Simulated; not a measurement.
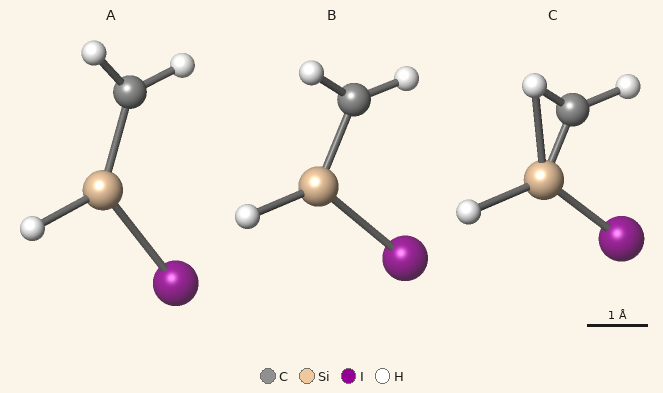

3 geometries from one relaxation of CH₃ISi, in shuffled order. A ball-and-stick model, seen at a tilt.

Level of theory: RKS PBE-D4/def2-SVP. Settings: force threshold 0.03 eV/Å; at most 250 steps.

**Put them in the order of the run, from the start to the converged end.**

C, B, A. They are steps 0, 2, 8, at +1019.9 kJ/mol, +110.3 kJ/mol relative to the last. Over 8 geometry steps the energy falls by 1019.9 kJ/mol. The largest force component goes from 42 to 0.0083 eV/Å. The atom that moves furthest after the best rigid fit is the I atom (0.78 Å). Largest moves by element: I 0.78 Å, H 0.57 Å, C 0.31 Å, Si 0.19 Å. Among the contacts that change: C–I 2.659 → 3.670 Å, H–Si 1.707 → 2.456 Å, C–Si 1.270 → 1.717 Å, I–Si 2.073 → 2.434 Å. Among the angles between lasting bonds that change: Si–C–H 98.8° → 119.6°, C–Si–I 102.7° → 123.4°, I–Si–H 129.5° → 112.0°.

Run time: the run behind this (6 atoms in its input) took 12 s (wall time) on 2 threads of Intel Xeon Platinum 8259CL. The command was `dft run in.yaml --threads 2 --pin off --events-out ev --progress --plain --max-ram 4352MiB`. The host was shared with other jobs. The program was a development build.
